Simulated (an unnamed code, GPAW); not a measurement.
# Work function of a 9-layer slab of W(100) at several levels

Aim: the work function of both faces of a 9-layer slab of W(100), and its spread over functionals and bases.

Main program and level: GPAW 26.7.0 and the unnamed code; unnamed-code plane waves; slab in vacuum with a dipole correction, relaxation, in the first sound run; inputs show where later runs differ.

**1. The starting structure**

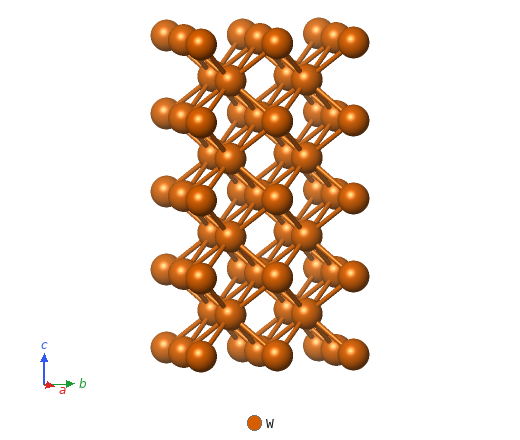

The cell as given, from the side, with the c axis up (tungsten orange). 2×2×1 cells are drawn. Some periodic images of atoms are drawn too.

The cell holds 9 atoms: 9 W. Cell: a = 3.160 Å, b = 3.160 Å, c = 28.640 Å, α = 90.0°, β = 90.0°, γ = 90.0°. Vacuum lies along c.

**2. Relaxing the atoms**

The atoms are relaxed first, since the surface dipole, and with it the work function, follows the positions of the outer layers. The lowest 4 atoms are held at bulk positions and keep their forces.

The input, input.yaml:

```yaml
crystal:
  lattice:
    - [3.16, 0.0, 0.0]
    - [0.0, 3.16, 0.0]
    - [0.0, 0.0, 28.64]
  atoms:
    - { symbol: W, position: [0.0, 0.0, 0.2793296089] }
    - { symbol: W, position: [0.5, 0.5, 0.3344972067] }
    - { symbol: W, position: [0.0, 0.0, 0.3896648045] }
    - { symbol: W, position: [0.5, 0.5, 0.4448324022] }
    - { symbol: W, position: [0.0, 0.0, 0.5] }
    - { symbol: W, position: [0.5, 0.5, 0.5551675978] }
    - { symbol: W, position: [0.0, 0.0, 0.6103351955] }
    - { symbol: W, position: [0.5, 0.5, 0.6655027933] }
    - { symbol: W, position: [0.0, 0.0, 0.7206703911] }
kpoints:
  mp_grid: { grid: [10, 10, 1] }
hamiltonian:
  xc: pbe
scf:
  occupations: { method: fermi_dirac, width: 0.1 }
efield:
  axis: 3
  dipole_correction: true
  ramp_width: 0.05
relax:
  f_tol: 0.02
  max_steps: 60
  constraints: [{ sites: [0, 1, 2, 3] }]
output:
  write_potential: true
  write_density: true
  volumetric_format: npy
```

Run with:

```console
> dft run input.yaml --threads 4 --pin off --max-ram 8192MiB --backend cpu --events-out ev --progress --plain --runs-dir out
```

Numbers of over 12 decimals in the logs are rounded to 6 here.

The log of the run:

```text
Engine: dft, x86_64-unknown-linux-gnu
Pseudopotentials: kind: paw
Pseudopotential: W, paw, valence charge 14, recommended cutoff 420 eV (normal), W.paw
Functional definition: PBE
  parameter kappa = 0.804
  parameter beta = 0.066725
  exchange = pbe_x(kappa = kappa, mu = beta*pi^2/3)
  correlation = pbe_c(beta = beta)
Crystal: 9 atoms, lattice volume = 285.988 Å³
Basis set: ecut = 420 eV, 5631 PW (Γ), exchange–correlation on 48×48×384 points (8 copies of the dense FFT grid, shifted against one another)
Bands: 76, of which v1, the nominal top of the filled ones, is band 63 counted from 1 (62 counted from 0)
Symmetry: 8 space group operations
k-points: 21 of 100
Non-local potential: W, projectors of the file, l = 0: 3, l = 1: 2, l = 2: 2, l = 3: 1
PAW form: soft (Blöchl's): semilocal exchange-correlation on the pseudo side does not see the compensation charge
PAW one-centre angular grid: W, 590 points (default); XC on 64 Gauss nodes
Initial density: superposition of atomic densities (neutral atoms: chi_scale 0, normalization atom), corrected by the library's trained network
Initial wavefunctions: pseudopotential atomic-orbital guess
Functional: x = pbe(κ = 0.804, μ = 0.219515), c = pbe(β = 0.066725)
SCF iter   1: F=—  HF=-93458.254317 eV  |F-HF|=—  |Δ(HF+E_count)|=         —  Δρ=5.99e-3  dr2=6.03e-1  ethr=1.77e-3  p=0.000 e·Å  D=2.15e-13 V/Å  ΔV_dip=-0.00 eV  dr2_dipole=3.65e-7  V_vac-E_F(+/−)=4.27/4.27 eV  ⟨swp⟩=7.6  Hψ=7108  notcnv=0
efield: sawtooth ramp at fractional position 0.9750 (placed from the atoms, in the widest stretch of the axis that holds none; the zero of the levels goes with the place), width 0.0500; the density the first Hamiltonian is built on has a dipole p = 0.000 e·Å; the dipole correction subtracts the counter field D = 2.15e-13 V/Å, which shifts the + side's vacuum level by -0.00 eV against the − side's; the planar-averaged density in the ramp window peaks in size at 3.7e-5 e/Å³
preconditioner: auto → LDOS  [metal: Δε(μ)=0.016 eV  Ē_g=4.670 eV  σ=0.100 eV  W_gap=0.04  n_scr=64 (ndim 8)  ℏωp=16.1 eV  f_vac=0.436  D(μ)=7.50/eV (n_scr^D=54)  β→1.0]
SCF iter   2: F=—  HF=-93458.233155 eV  |F-HF|=—  |Δ(HF+E_count)|=   2.12e-2  Δρ=3.80e-3  dr2=1.34e-1  ethr=4.78e-4  p=0.000 e·Å  D=2.34e-5 V/Å  ΔV_dip=-0.00 eV  dr2_dipole=8.95e-7  V_vac-E_F(+/−)=4.22/4.22 eV  ⟨swp⟩=2.2  Hψ=2520  notcnv=0
SCF iter   3: F=—  HF=-93458.224895 eV  |F-HF|=—  |Δ(HF+E_count)|=   8.26e-3  Δρ=1.74e-3  dr2=1.97e-2  ethr=1.07e-4  p=0.000 e·Å  D=1.13e-5 V/Å  ΔV_dip=-0.00 eV  dr2_dipole=7.49e-8  V_vac-E_F(+/−)=4.23/4.23 eV  ⟨swp⟩=2.0  Hψ=2300  notcnv=0
SCF iter   4: F=—  HF=-93458.222880 eV  |F-HF|=—  |Δ(HF+E_count)|=   2.02e-3  Δρ=4.19e-4  dr2=4.99e-4  ethr=1.57e-5  p=0.000 e·Å  D=9.23e-6 V/Å  ΔV_dip=-0.00 eV  dr2_dipole=1.21e-8  V_vac-E_F(+/−)=4.22/4.23 eV  ⟨swp⟩=2.8  Hψ=2255  notcnv=0
SCF iter   5: F=—  HF=-93458.223609 eV  |F-HF|=—  |Δ(HF+E_count)|=   7.29e-4  Δρ=1.84e-4  dr2=1.56e-4  ethr=3.96e-7  p=0.000 e·Å  D=4.12e-6 V/Å  ΔV_dip=-0.00 eV  dr2_dipole=9.09e-10  V_vac-E_F(+/−)=4.22/4.22 eV  ⟨swp⟩=3.0  Hψ=2639  notcnv=0
SCF iter   6: F=—  HF=-93458.223650 eV  |F-HF|=—  |Δ(HF+E_count)|=   4.13e-5  Δρ=5.84e-5  dr2=1.49e-5  ethr=1.24e-7  p=0.000 e·Å  D=1.84e-6 V/Å  ΔV_dip=-0.00 eV  dr2_dipole=1.18e-9  V_vac-E_F(+/−)=4.22/4.22 eV  ⟨swp⟩=2.0  Hψ=2167  notcnv=0
SCF iter   7: F=-93458.223664 eV  HF=-93458.223663 eV  |F-HF|=7.14e-7  |Δ(HF+E_count)|=   1.27e-5  Δρ=1.65e-5  dr2=1.04e-6  ethr=7.94e-9  p=0.000 e·Å  D=6.84e-7 V/Å  ΔV_dip=-0.00 eV  dr2_dipole=1.42e-11  V_vac-E_F(+/−)=4.22/4.22 eV  ⟨swp⟩=14.2  Hψ=15758  notcnv=0
SCF 1 converged in 7 iterations: F = -93458.223664 eV  dr2 = 1.04e-6
  Residual-converged pass: ⟨swp⟩=1.0  Hψ=1680  notcnv=0  max |occ|·‖R‖ = 7.0e-9 eV (tolerance 1.0e-8 eV)  dr2=1.04e-6  dr2_onsite=9.44e-9  max |Δocc| = 9.8e-11
  greatest PAW one-centre occupation: 1.000 electrons in one spin orbital (limit 2), on the W atom at site 0 (counted from 0), in its partial waves of l = 0
relax step   1: F+E_penalty+E_count = -93458.22366377 eV  Δ(F+E_penalty+E_count) = +0.000e0 eV  max|allowed force component| = 1.694e0 eV/Å  Δτ_max = 0.0000 Å  (7 SCF iters, dr2 threshold 1.00e-5 eV, accepted)
Initial density: handed on by an earlier stage of this run
Initial wavefunctions: those handed on with the density
SCF iter   1: F=—  HF=-93458.217852 eV  |F-HF|=—  |Δ(HF+E_count)|=         —  Δρ=1.42e-2  dr2=8.26e0  ethr=3.10e-3  p=0.000 e·Å  D=4.53e-7 V/Å  ΔV_dip=-0.00 eV  dr2_dipole=5.45e0  V_vac-E_F(+/−)=4.30/4.30 eV  ⟨swp⟩=6.5  Hψ=4465  notcnv=0
efield: sawtooth ramp at fractional position 0.9750 (handed on by an earlier solve), width 0.0500; the density the first Hamiltonian is built on has a dipole p = 0.000 e·Å; the dipole correction subtracts the counter field D = 4.53e-7 V/Å, which shifts the + side's vacuum level by -0.00 eV against the − side's; the planar-averaged density in the ramp window peaks in size at 3.1e-6 e/Å³
preconditioner: auto → LDOS  [metal: Δε(μ)=0.075 eV  Ē_g=4.771 eV  σ=0.100 eV  W_gap=0.18  n_scr=64 (ndim 8)  ℏωp=16.1 eV  f_vac=0.441  D(μ)=6.74/eV (n_scr^D=38)  β→1.0]
SCF iter   2: F=—  HF=-93458.070319 eV  |F-HF|=—  |Δ(HF+E_count)|=   1.48e-1  Δρ=4.21e-3  dr2=5.52e-1  ethr=3.10e-3  p=0.008 e·Å  D=4.88e-3 V/Å  ΔV_dip=-0.14 eV  dr2_dipole=2.61e-1  V_vac-E_F(+/−)=4.06/4.20 eV  ⟨swp⟩=2.1  Hψ=2130  notcnv=0
SCF iter   3: F=—  HF=-93458.053084 eV  |F-HF|=—  |Δ(HF+E_count)|=   1.72e-2  Δρ=1.61e-3  dr2=5.39e-2  ethr=4.38e-4  p=0.000 e·Å  D=3.11e-4 V/Å  ΔV_dip=-0.01 eV  dr2_dipole=8.63e-3  V_vac-E_F(+/−)=4.22/4.22 eV  ⟨swp⟩=2.6  Hψ=2366  notcnv=0
SCF iter   4: F=—  HF=-93458.048656 eV  |F-HF|=—  |Δ(HF+E_count)|=   4.43e-3  Δρ=3.76e-4  dr2=1.86e-3  ethr=4.28e-5  p=0.004 e·Å  D=2.31e-3 V/Å  ΔV_dip=-0.07 eV  dr2_dipole=5.65e-4  V_vac-E_F(+/−)=4.15/4.22 eV  ⟨swp⟩=2.7  Hψ=2436  notcnv=0
SCF iter   5: F=—  HF=-93458.048491 eV  |F-HF|=—  |Δ(HF+E_count)|=   1.65e-4  Δρ=1.14e-4  dr2=1.03e-4  ethr=1.48e-6  p=0.004 e·Å  D=2.36e-3 V/Å  ΔV_dip=-0.07 eV  dr2_dipole=1.95e-5  V_vac-E_F(+/−)=4.15/4.22 eV  ⟨swp⟩=2.6  Hψ=2591  notcnv=0
SCF iter   6: F=-93458.048477 eV  HF=-93458.048504 eV  |F-HF|=2.72e-5  |Δ(HF+E_count)|=   1.27e-5  Δρ=4.27e-5  dr2=2.16e-5  ethr=7.94e-8  p=0.004 e·Å  D=2.42e-3 V/Å  ΔV_dip=-0.07 eV  dr2_dipole=1.30e-5  V_vac-E_F(+/−)=4.15/4.22 eV  ⟨swp⟩=13.4  Hψ=16532  notcnv=0
SCF 2 converged in 6 iterations: F = -93458.048477 eV  dr2 = 2.16e-5
[...]
SCF iter   7: F=—  HF=-93458.352854 eV  |F-HF|=—  |Δ(HF+E_count)|=   3.83e-4  Δρ=2.88e-5  dr2=7.11e-6  ethr=2.72e-8  p=0.005 e·Å  D=3.13e-3 V/Å  ΔV_dip=-0.09 eV  dr2_dipole=4.40e-7  V_vac-E_F(+/−)=4.13/4.22 eV  ⟨swp⟩=2.2  Hψ=2179  notcnv=0  defer=1
SCF iter   8: F=—  HF=-93458.352853 eV  |F-HF|=—  |Δ(HF+E_count)|=   4.18e-7  Δρ=6.90e-6  dr2=2.55e-7  ethr=5.65e-9  p=0.005 e·Å  D=3.12e-3 V/Å  ΔV_dip=-0.09 eV  dr2_dipole=1.08e-10  V_vac-E_F(+/−)=4.13/4.22 eV  ⟨swp⟩=2.3  Hψ=2221  notcnv=0  defer=1
SCF iter   9: F=-93458.352853 eV  HF=-93458.352853 eV  |F-HF|=2.07e-9  |Δ(HF+E_count)|=   1.95e-7  Δρ=2.82e-6  dr2=5.46e-8  ethr=7.94e-11  p=0.005 e·Å  D=3.13e-3 V/Å  ΔV_dip=-0.09 eV  dr2_dipole=7.62e-12  V_vac-E_F(+/−)=4.13/4.22 eV  ⟨swp⟩=12.9  Hψ=13244  notcnv=0
SCF 3 converged in 9 iterations: F = -93458.352853 eV  dr2 = 5.46e-8
relax step   3: F+E_penalty+E_count = -93458.35285336 eV  Δ(F+E_penalty+E_count) = -1.292e-1 eV  max|allowed force component| = 2.488e-1 eV/Å  Δτ_max = 0.0988 Å  (9 SCF iters, accepted)
[...]
relax step   4: F+E_penalty+E_count = -93458.35502966 eV  Δ(F+E_penalty+E_count) = -2.176e-3 eV  max|allowed force component| = 4.872e-2 eV/Å  Δτ_max = 0.0466 Å  (6 SCF iters, dr2 threshold 3.87e-6 eV, accepted)
SCF iter   1: F=—  HF=-93458.356848 eV  |F-HF|=—  |Δ(HF+E_count)|=         —  Δρ=1.59e-3  dr2=7.93e-2  ethr=3.93e-4  p=0.005 e·Å  D=2.86e-3 V/Å  ΔV_dip=-0.08 eV  dr2_dipole=4.60e-2  V_vac-E_F(+/−)=4.14/4.22 eV  ⟨swp⟩=2.3  Hψ=2458  notcnv=0  defer=1
efield: sawtooth ramp at fractional position 0.9750 (handed on by an earlier solve), width 0.0500; the density the first Hamiltonian is built on has a dipole p = 0.005 e·Å; the dipole correction subtracts the counter field D = 2.86e-3 V/Å, which shifts the + side's vacuum level by -0.08 eV against the − side's; the planar-averaged density in the ramp window peaks in size at 2.6e-6 e/Å³
preconditioner: auto → LDOS  [metal: Δε(μ)=0.035 eV  Ē_g=4.703 eV  σ=0.100 eV  W_gap=0.09  n_scr=64 (ndim 8)  ℏωp=16.1 eV  f_vac=0.437  D(μ)=7.57/eV (n_scr^D=54)  β→1.0]
SCF iter   2: F=—  HF=-93458.355665 eV  |F-HF|=—  |Δ(HF+E_count)|=   1.18e-3  Δρ=4.92e-4  dr2=2.86e-3  ethr=6.29e-5  p=0.006 e·Å  D=3.69e-3 V/Å  ΔV_dip=-0.11 eV  dr2_dipole=2.28e-4  V_vac-E_F(+/−)=4.12/4.22 eV  ⟨swp⟩=1.3  Hψ=1854  notcnv=0  defer=1
SCF iter   3: F=—  HF=-93458.355592 eV  |F-HF|=—  |Δ(HF+E_count)|=   7.33e-5  Δρ=4.48e-4  dr2=2.01e-3  ethr=2.27e-6  p=0.005 e·Å  D=3.09e-3 V/Å  ΔV_dip=-0.09 eV  dr2_dipole=8.19e-5  V_vac-E_F(+/−)=4.13/4.22 eV  ⟨swp⟩=2.9  Hψ=2693  notcnv=0  defer=1
SCF iter   4: F=—  HF=-93458.355377 eV  |F-HF|=—  |Δ(HF+E_count)|=   2.15e-4  Δρ=5.40e-5  dr2=1.46e-5  ethr=1.60e-6  p=0.005 e·Å  D=3.22e-3 V/Å  ΔV_dip=-0.09 eV  dr2_dipole=4.91e-7  V_vac-E_F(+/−)=4.13/4.22 eV  ⟨swp⟩=2.0  Hψ=2103  notcnv=0  defer=1
SCF iter   5: F=—  HF=-93458.355761 eV  |F-HF|=—  |Δ(HF+E_count)|=   3.84e-4  Δρ=2.03e-5  dr2=2.81e-6  ethr=1.16e-8  p=0.005 e·Å  D=3.15e-3 V/Å  ΔV_dip=-0.09 eV  dr2_dipole=1.55e-9  V_vac-E_F(+/−)=4.13/4.22 eV  ⟨swp⟩=3.0  Hψ=3006  notcnv=0  defer=1
SCF iter   6: F=—  HF=-93458.355762 eV  |F-HF|=—  |Δ(HF+E_count)|=   6.09e-7  Δρ=8.11e-6  dr2=7.32e-7  ethr=2.23e-9  p=0.005 e·Å  D=3.07e-3 V/Å  ΔV_dip=-0.09 eV  dr2_dipole=9.93e-8  V_vac-E_F(+/−)=4.14/4.22 eV  ⟨swp⟩=2.1  Hψ=2073  notcnv=0  defer=1
SCF iter   7: F=—  HF=-93458.355762 eV  |F-HF|=—  |Δ(HF+E_count)|=   9.29e-8  Δρ=3.77e-6  dr2=1.02e-7  ethr=5.81e-10  p=0.005 e·Å  D=3.03e-3 V/Å  ΔV_dip=-0.09 eV  dr2_dipole=2.55e-11  V_vac-E_F(+/−)=4.14/4.22 eV  ⟨swp⟩=2.2  Hψ=2219  notcnv=0  defer=1
SCF iter   8: F=-93458.355762 eV  HF=-93458.355762 eV  |F-HF|=1.64e-8  |Δ(HF+E_count)|=   1.78e-8  Δρ=1.43e-6  dr2=1.32e-8  ethr=7.94e-11  p=0.005 e·Å  D=3.01e-3 V/Å  ΔV_dip=-0.09 eV  dr2_dipole=1.47e-9  V_vac-E_F(+/−)=4.14/4.22 eV  ⟨swp⟩=11.9  Hψ=12040  notcnv=0
SCF 5 converged in 8 iterations: F = -93458.355762 eV  dr2 = 1.32e-8
relax step   5: F+E_penalty+E_count = -93458.35576215 eV  Δ(F+E_penalty+E_count) = -7.325e-4 eV  max|allowed force component| = 7.267e-3 eV/Å  Δτ_max = 0.0191 Å  (8 SCF iters, accepted)
NSCF: frozen V_eff on 21 k-points
the band table was solved once a step of the walk had ended and its energy, with any forces and stress, was formed, with the checks that follow a solve (7526 applications of the Hamiltonian). They found nothing against the state; the energy, forces and stress were not computed again (output.eigenvalues in the input reference)
WARN: The output density's exchange-correlation potential varies sharply where the density is thin. Do not read a vacuum level from v_tot or v_xc, or from such a field of the output density. On a cell that repeats whose density bears no net charge and no dipole along the vacuum's axis use v_es (v_loc + v_h of the components); under efield.dipole_correction with no amplitude use v_es + v_field, which holds any externa [...]
SCF converged after 8 iterations
Free energy (F): -93458.355762 eV
Harris-Foulkes:  -93458.355762 eV  (|F-HF|=1.64e-8)
Internal energy: -93458.108193 eV  (E = F + TS)
E sigma→0 (E₀):  -93458.231978 eV
Entropy (-TS):   -0.247569 eV (-27.508 meV/atom)
Fermi energy:    9.210158 eV
Dipole field:    D = 0.002970 V/Å  (p = 0.004695 e·Å, saw-weighted, corrected)
Work function:   Φ+ = 4.1379 eV   Φ− = 4.2230 eV
Levels:          The Fermi level and band energies are counted from a zero that moves with the ramp; work functions are not
--- Per-component energies (eV) ---
  E_band       = -2392.252145
  E_kinetic    = 4040.867407
  E_local      = -179134.417212  (includes V_loc(G=0)·N_el)
  E_nonlocal   = 9.568796
  E_hartree    = 87978.655623
  E_xc         = -2395.983242
  E_vxc        = -2140.581223  (∫ρ·V_xc dr)
  E_paw        = -77062.843590  (= ΣΔE_a)
  E_vpaw       = -1125.034931  (= ΣTr[D̂ρ^β])
  E_aug_tail   = -0.000522  (compensation charges beyond the density's cutoff)
  E_efield     = 0.000007  (sawtooth field / dipole correction)
  E_vefield    = -0.006772  (∫n·V_field dr)
  E_ewald      = 73106.044540
  E_smearing   = -0.247569  (= −TS)
  E_closure    = 0.000000  (closes the sum)
  Σ components = -93458.355762   (vs F -93458.355762, Δ=0.00e0)
--- Forces (eV/Å), atoms counted from 1 ---
  atom   1  W      0.00000000     0.00000000     1.36003946
  atom   2  W      0.00000000     0.00000000    -1.70156100
  atom   3  W      0.00000000     0.00000000    -0.00014066
  atom   4  W      0.00000000     0.00000000     0.34685079
  atom   5  W      0.00000000     0.00000000    -0.00508729
  atom   6  W      0.00000000     0.00000000    -0.00544992
  atom   7  W      0.00000000     0.00000000     0.00043792
  atom   8  W     -0.00000000     0.00000000     0.00726728
  atom   9  W     -0.00000000     0.00000000    -0.00236961
  max |Σ_I F_I| component: 1.30e-5 eV/Å
--- Band table (eV; the first three rows and the last of 21) ---
  k-point 0: bands = [... 59 lower, 8.6695, 8.6695, 8.9425, 8.9774, 9.1083, 9.1633, 9.1633, 9.3369, ... 9 higher]
  k-point 1: bands = [... 59 lower, 8.6268, 8.7061, 8.9626, 9.0795, 9.1085, 9.2518, 9.5817, 9.6525, ... 9 higher]
  k-point 2: bands = [... 59 lower, 8.4008, 8.5112, 9.0001, 9.0628, 9.5679, 9.7109, 9.8428, 9.9540, ... 9 higher]
  k-point 20: bands = [... 59 lower, 9.3411, 9.3411, 11.1487, 11.1726, 11.3143, 11.3143, 11.4202, 11.4202, ... 9 higher]
--- Relaxed structure (5 steps of the walk, 4 accepted, 0 SCFs on fresh bases) ---
  F+E_penalty+E_count = -93458.35576215 eV   max|allowed force component| = 7.267e-3 eV/Å
  atoms:
    - { symbol: W, position: [0.0, 0.0, 0.279330] }
    - { symbol: W, position: [0.500000, 0.500000, 0.334497] }
    - { symbol: W, position: [0.0, 0.0, 0.389665] }
    - { symbol: W, position: [0.500000, 0.500000, 0.444832] }
    - { symbol: W, position: [0, 0.0, 0.500630] }
    - { symbol: W, position: [0.500000, 0.500000, 0.556629] }
    - { symbol: W, position: [0, 0.0, 0.611930] }
    - { symbol: W, position: [0.500000, 0.500000, 0.669215] }
    - { symbol: W, position: [0, 0.0, 0.718969] }
```

Run time: 28 s. Hardware: 4 threads of AMD EPYC 9R14 (Zen 4), shared host; peak memory 0.97 GiB; 1.8 min of CPU time.

The steps of the relaxation:

```
step  energy less that of the first step (eV)  largest force component (eV/Å)
   1                                   0.0000                          1.6936
   2                                   0.1752                          2.8700
   3                                  -0.1292                          0.2488
   4                                  -0.1314                          0.0487
   5                                  -0.1321                          0.0073
```

Relaxation step 2 was tried and not accepted.

Forces are held to the 8 operations that the run works with; a distortion that breaks them can't arise in this run.

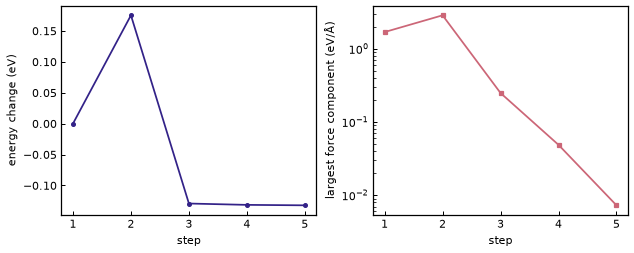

Energy and largest force along the relaxation.

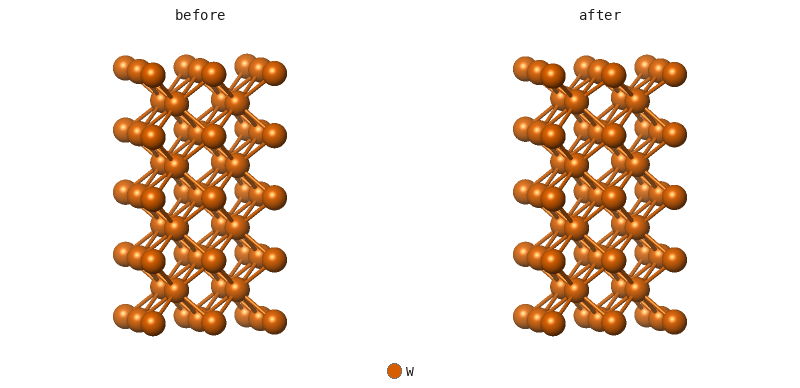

Before and after, at one scale.

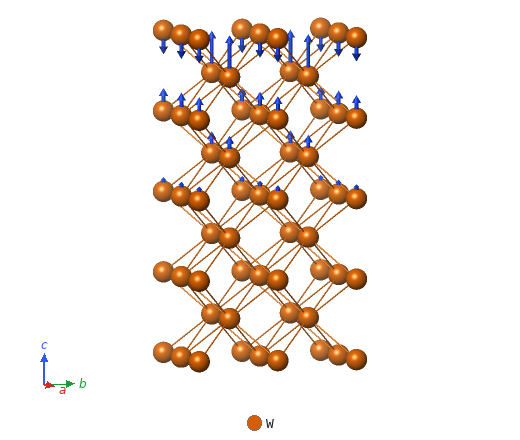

Displacements in the relaxation, exaggerated; the longest in the cell stands for 0.11 Å. 2×2×1 cells are drawn. Some periodic images of atoms are drawn too.

The atoms that moved most (Å):

```
atom     dx     dy      dz  length
  W8  0.000  0.000   0.106   0.106
  W9  0.000  0.000  -0.049   0.049
  W7  0.000  0.000   0.046   0.046
  W6  0.000  0.000   0.042   0.042
  W5  0.000  0.000   0.018   0.018
```

Final coordinates:

```
W
1.0
     3.16000    0.00000    0.00000
     0.00000    3.16000    0.00000
     0.00000    0.00000   28.64000
W
9
Direct
  0.00000 0.00000 0.27933
  0.50000 0.50000 0.33450
  0.00000 0.00000 0.38966
  0.50000 0.50000 0.44483
  0.00000 0.00000 0.50063
  0.50000 0.50000 0.55663
  0.00000 0.00000 0.61193
  0.50000 0.50000 0.66922
  0.00000 0.00000 0.71897
```

This step gave:

```yaml
free_energy: -93458.3558 eV
smearing_term_ts: 0.2476 eV
symmetry_operations: 8
upper_work_function: 4.138 eV
lower_work_function: 4.223 eV
dipole_along_the_normal: 0.004695 e·Å
dipole_field: 0.002970 V/Å
vacuum_level_above: 13.35 eV
vacuum_level_below: 13.43 eV
```

(Part 1 of 4 ends here.)

[Logs are printed without paths, hosts, clocks, repeated set-up lines and the standing remarks that a program may print on its own settings, such as how far it seeks lower states.]

[Hosts, paths, dates, database ids (printed as entryN), source tags and the programs' standing remarks are cut or masked in the printed files.]
